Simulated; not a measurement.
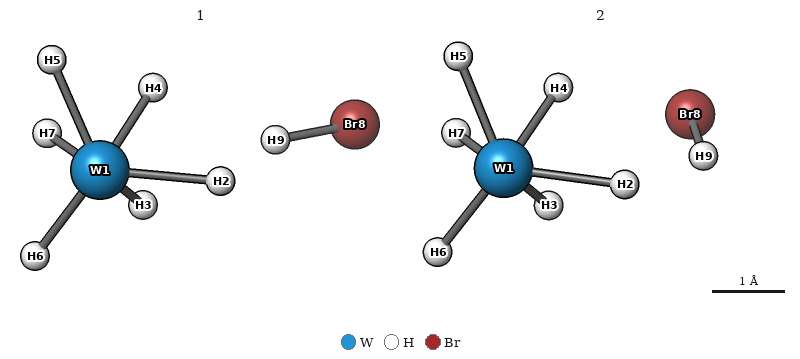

Two geometries of WH7Br, drawn at one scale. One is the start of a relaxation, the other its converged end. Style: ball-and-stick. Shown from a free direction.

All numbers below come from RKS r2SCAN/def2-SVP. Set-up: no spin polarisation; force threshold 0.03 eV/Å; at most 50 steps.

Q: Which of the two is the end point?

A: Structure 1 is the relaxed one. The run was meant to prepare an end point of a later path (reaction) calculation, from a guessed geometry; whether the relaxed structure still is that end point isn't judged here. The energy falls by 35.4 kJ/mol in 10 accepted moves (13 points after the start). The largest force component goes from 1.2 to 0.021 eV/Å. The line search rejected the trial steps at points 7, 10, 12 of the run, counted from 0. The forces were under the threshold at step 9 (counted from 0), but the run went on from there. Br8 moves most after the best rigid fit: 0.92 Å. Largest moves by element: Br 0.92 Å, H 0.65 Å, W 0.09 Å. Among the contacts that change: Br8–H9 1.498 → 1.435 Å, W1–H2 1.718 → 1.697 Å, W1–H3 1.639 → 1.650 Å. Bond angles that change, for instance: H2–W1–H4 71.3° → 68.0°.

The r2SCAN/def2-SVP relaxation behind this (9 atoms in its input) took 32 s of wall time on 2 threads of Intel Xeon Platinum 8488C (Sapphire Rapids), with a peak memory of 0.19 GiB. The command was `dft run input.yaml --threads 2 --pin off --max-ram 3072MiB --backend cpu --events-out ev --progress --plain --runs-dir out`. The host was shared, and the program was a development build.
